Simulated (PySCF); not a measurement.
Geometry relaxation of C$_{4}$HF$_{5}$

- system: C$_{4}$HF$_{5}$
- method: PBE0-D3(BJ)/def2-SVP geometry optimisation, gas phase (PySCF 2.14.0)

It belongs to a series of runs on one base structure; here: constitutional isomer.

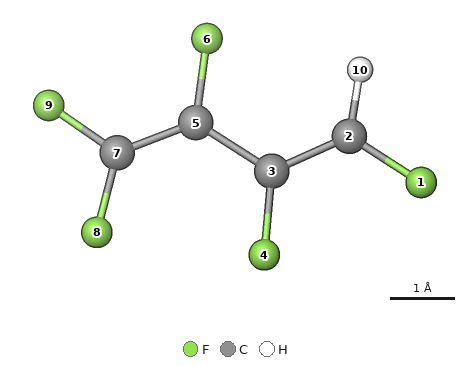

The input geometry (ball-and-stick view, seen on its broad side; atoms are numbered from 1 in the order of the input).

The input:
```
{"job": {"xc": "PBE0", "basis": "def2-SVP", "d3": "d3bj", "grid": 1, "shake": 0.01, "kind": "geom"}, "charge": 0, "multiplicity": 1}
F      3.015990    -0.231640     0.311870
C      1.831170     0.202810    -0.189850
C      0.640600    -0.230830     0.265740
F      0.614790    -1.114590     1.269230
C     -0.615250     0.213550    -0.274480
F     -0.527620     1.118180    -1.268560
C     -1.823270    -0.165070     0.133640
F     -2.058140    -1.020480     1.091410
F     -2.955900     0.287940    -0.378920
H      1.928080     0.919190    -0.981120
```

The first line tells a small driver script what to run in PySCF; the rest is the geometry in Å.

Machine: 1 CPU thread, shared host.

Run as:
```bash
OMP_NUM_THREADS=1 python <driver script> task.json out
```

Log:
```
step   0  E = -651.01227406  max force = 0.032198
step   1  E = -651.01261563  max force = 0.010070
step   2  E = -651.01430281  max force = 0.007874
step   3  E = -651.01457901  max force = 0.009941
step   4  E = -651.01511752  max force = 0.002109
step   5  E = -651.01507401  max force = 0.003705
step   6  E = -651.01524694  max force = 0.000456
step   7  E = -651.01524417  max force = 0.000888
step   8  E = -651.01525587  max force = 0.000306
optimisation converged
```

Trajectory as extended XYZ (Å, eV, eV/Å), 9 frames, from step=0 to step=8:
```
10
Properties=species:S:1:pos:R:3:forces:R:3 step=0 energy=-17714.94629
F     3.0160   -0.2316    0.3119   -1.5032   0.4044  -0.4236
C     1.8312    0.2028   -0.1898    0.8430  -0.7520   0.8088
C     0.6406   -0.2308    0.2657    1.4629  -0.4168   0.5059
F     0.6148   -1.1146    1.2692   -0.3115   0.2738  -0.3848
C    -0.6152    0.2135   -0.2745    0.0562   0.6383  -0.5737
F    -0.5276    1.1182   -1.2686   -0.0160  -0.4133   0.4189
C    -1.8233   -0.1651    0.1336   -1.6557  -0.0890   0.1278
F    -2.0581   -1.0205    1.0914    0.2187   0.0539  -0.0935
F    -2.9559    0.2879   -0.3789    0.8560  -0.1471   0.1368
H     1.9281    0.9192   -0.9811    0.0496   0.4476  -0.5227
10
Properties=species:S:1:pos:R:3:forces:R:3 step=1 energy=-17714.95559
F     2.8793    0.3395    0.7379    0.3859  -0.3529  -0.0628
C     1.8204    0.3801   -0.0458   -0.1986   0.5178   0.2427
C     0.6783   -0.2246    0.3036   -0.4132   0.0803  -0.1665
F     0.5991   -1.0311    1.3506    0.0861   0.0089   0.1515
C    -0.5838    0.0574   -0.3687    0.1792  -0.0974   0.0956
F    -0.4921    0.9181   -1.3827   -0.0112   0.0337  -0.1330
C    -1.8091   -0.3638   -0.0194    0.3567  -0.0358  -0.1145
F    -2.0632   -1.1930    0.9514   -0.0739  -0.0219   0.0064
F    -2.8730    0.0290   -0.6574   -0.2820  -0.0157  -0.0009
H     1.8941    1.0673   -0.8913   -0.0291  -0.1171  -0.0186
10
Properties=species:S:1:pos:R:3:forces:R:3 step=2 energy=-17715.00150
F     2.9399    0.2490    0.6868   -0.2710  -0.2557   0.0015
C     1.8209    0.3973   -0.0033   -0.0191   0.4049  -0.3307
C     0.6557   -0.1791    0.3247    0.3948   0.0477   0.1927
F     0.5928   -0.9877    1.3736   -0.2063  -0.1114   0.0902
C    -0.5942    0.0866   -0.3709   -0.0533   0.0342   0.0451
F    -0.5182    0.9319   -1.4019    0.1305  -0.0242   0.0330
C    -1.8112   -0.3683   -0.0354    0.0801  -0.0506  -0.0354
F    -2.0463   -1.2010    0.9379   -0.0388  -0.0055   0.0307
F    -2.8935   -0.0190   -0.6751   -0.0025  -0.0454  -0.0007
H     1.9041    1.0693   -0.8582   -0.0144   0.0059  -0.0264
10
Properties=species:S:1:pos:R:3:forces:R:3 step=3 energy=-17715.00901
F     2.9041    0.1381    0.6643    0.2405   0.2687  -0.1196
C     1.8094    0.4382   -0.0148   -0.0384  -0.5112   0.3129
C     0.6550   -0.1381    0.3479   -0.2962   0.0781  -0.1244
F     0.5760   -0.9585    1.3902    0.1569   0.0944  -0.1294
C    -0.5908    0.1066   -0.3540   -0.1148   0.0988   0.0279
F    -0.4951    0.9399   -1.3938   -0.0342  -0.0223   0.0206
C    -1.8015   -0.3771   -0.0368   -0.0834  -0.0169  -0.0632
F    -2.0352   -1.2077    0.9396    0.0194   0.0160   0.0381
F    -2.8873   -0.0696   -0.6951    0.0984  -0.0218  -0.0253
H     1.9156    1.1071   -0.8693    0.0518   0.0162   0.0625
10
Properties=species:S:1:pos:R:3:forces:R:3 step=4 energy=-17715.02367
F     2.9406    0.1833    0.6332   -0.0655   0.0081   0.0340
C     1.8099    0.4243   -0.0078    0.0531  -0.0651  -0.0432
C     0.6538   -0.1467    0.3567   -0.0309  -0.0535   0.0825
F     0.5787   -0.9705    1.3947    0.0667   0.0061  -0.0102
C    -0.5935    0.1031   -0.3434    0.0533   0.0997   0.0217
F    -0.4827    0.9361   -1.3809   -0.1084  -0.0010  -0.0391
C    -1.8080   -0.3774   -0.0375   -0.0053  -0.0226  -0.0600
F    -2.0578   -1.2027    0.9395    0.0356   0.0241   0.0204
F    -2.8797   -0.0694   -0.7156    0.0122  -0.0107  -0.0179
H     1.8887    1.0988   -0.8606   -0.0106   0.0147   0.0118
10
Properties=species:S:1:pos:R:3:forces:R:3 step=5 energy=-17715.02248
F     2.9280    0.1734    0.6617   -0.0156  -0.0239  -0.0148
C     1.8149    0.4185   -0.0062   -0.0268   0.1059  -0.0761
C     0.6490   -0.1384    0.3464    0.1317   0.0608  -0.0478
F     0.5891   -0.9684    1.3795   -0.1104  -0.0175   0.0083
C    -0.5992    0.1198   -0.3530   -0.1238  -0.0241   0.0201
F    -0.5333    0.9447   -1.4010    0.1905  -0.0130   0.0517
C    -1.8031   -0.3795   -0.0391    0.0142  -0.0737   0.0258
F    -2.0239   -1.1917    0.9556   -0.0783  -0.0039   0.0000
F    -2.8828   -0.1039   -0.7179    0.0170  -0.0218   0.0479
H     1.9114    1.1044   -0.8478    0.0015   0.0113  -0.0151
10
Properties=species:S:1:pos:R:3:forces:R:3 step=6 energy=-17715.02719
F     2.9316    0.1804    0.6431    0.0017   0.0093  -0.0079
C     1.8110    0.4284   -0.0114   -0.0090   0.0075  -0.0077
C     0.6522   -0.1368    0.3526    0.0109  -0.0017   0.0039
F     0.5919   -0.9678    1.3853   -0.0217  -0.0008   0.0008
C    -0.5984    0.1135   -0.3431    0.0025   0.0022   0.0173
F    -0.5079    0.9383   -1.3892    0.0012  -0.0139   0.0025
C    -1.8046   -0.3869   -0.0371   -0.0136  -0.0111  -0.0120
F    -2.0436   -1.1962    0.9558    0.0235   0.0049   0.0044
F    -2.8787   -0.1078   -0.7232    0.0026  -0.0007  -0.0007
H     1.8965    1.1139   -0.8547    0.0019   0.0044  -0.0006
10
Properties=species:S:1:pos:R:3:forces:R:3 step=7 energy=-17715.02711
F     2.9337    0.1921    0.6343   -0.0021   0.0019   0.0088
C     1.8078    0.4347   -0.0131    0.0077  -0.0122   0.0158
C     0.6524   -0.1352    0.3543   -0.0212  -0.0031  -0.0015
F     0.5874   -0.9671    1.3861    0.0457   0.0161  -0.0045
C    -0.5979    0.1117   -0.3419   -0.0179   0.0213  -0.0338
F    -0.5082    0.9329   -1.3907   -0.0044  -0.0005  -0.0084
C    -1.8023   -0.3926   -0.0361    0.0244   0.0000   0.0109
F    -2.0304   -1.1990    0.9616   -0.0396  -0.0066   0.0000
F    -2.8794   -0.1198   -0.7200    0.0162  -0.0172   0.0157
H     1.8868    1.1212   -0.8563   -0.0089   0.0003  -0.0029
10
Properties=species:S:1:pos:R:3:forces:R:3 step=8 energy=-17715.02743
F     2.9331    0.2019    0.6312    0.0012   0.0038   0.0046
C     1.8066    0.4416   -0.0159    0.0029   0.0012   0.0065
C     0.6536   -0.1319    0.3529   -0.0087   0.0009  -0.0022
F     0.5970   -0.9634    1.3854    0.0157   0.0058  -0.0001
C    -0.5993    0.1093   -0.3412    0.0016  -0.0035  -0.0104
F    -0.5142    0.9273   -1.3927   -0.0057  -0.0017  -0.0046
C    -1.8009   -0.3997   -0.0327    0.0016   0.0053   0.0085
F    -2.0300   -1.2032    0.9673   -0.0029  -0.0025   0.0026
F    -2.8784   -0.1322   -0.7175   -0.0014  -0.0081  -0.0014
H     1.8825    1.1292   -0.8586   -0.0044  -0.0012  -0.0035
```

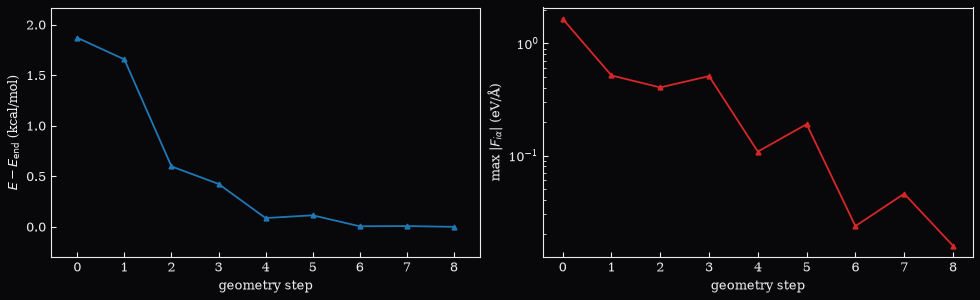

Progress of the relaxation, step by step (steps are counted from 0).

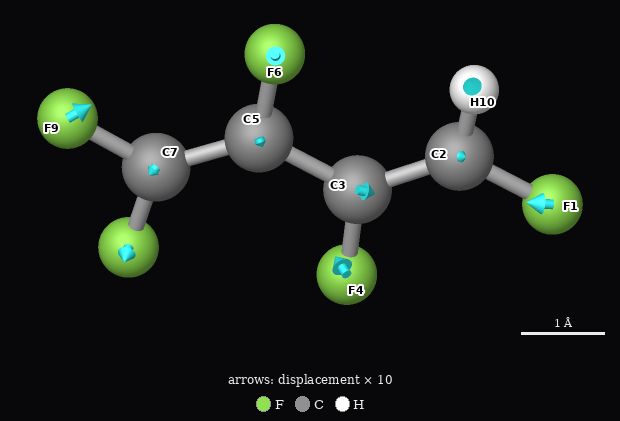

The starting structure with the displacements as teal arrows, magnified 10 times (ball-and-stick view, seen at a tilt). The two geometries are laid on each other by the best rigid fit. Over 8 geometry steps the energy falls by 1.87 kcal/mol. Largest force component: 1.7 eV/Å at the start, 0.016 eV/Å at the end. The largest moves after the best rigid fit, 0.034 Å, are those of F1, F4 and F9. By element the largest moves are F 0.034 Å, H 0.027 Å, C 0.025 Å. Among the contacts that change: F1–C2 1.358 → 1.321 Å, C7–F9 1.323 → 1.304 Å, C2–H10 1.072 → 1.090 Å, C3–C5 1.438 → 1.452 Å. Among the angles that change: C2–C3–F4 118.9° → 121.3°. (Atoms are counted from 1 in the order of the input.)

Results in brief:

```json
{"quantity": "outcome", "value": "converged"}
{"quantity": "total energy", "value": "−651.015256 hartree"}
{"quantity": "dipole moment", "value": "1.03 D"}
{"quantity": "point group", "value": "Cs"}
{"quantity": "wall time", "value": "61 s"}
{"quantity": "peak memory", "value": "0.54 GiB"}
```

Hardware: one thread of Arm Neoverse V2. The machine was shared with other jobs.
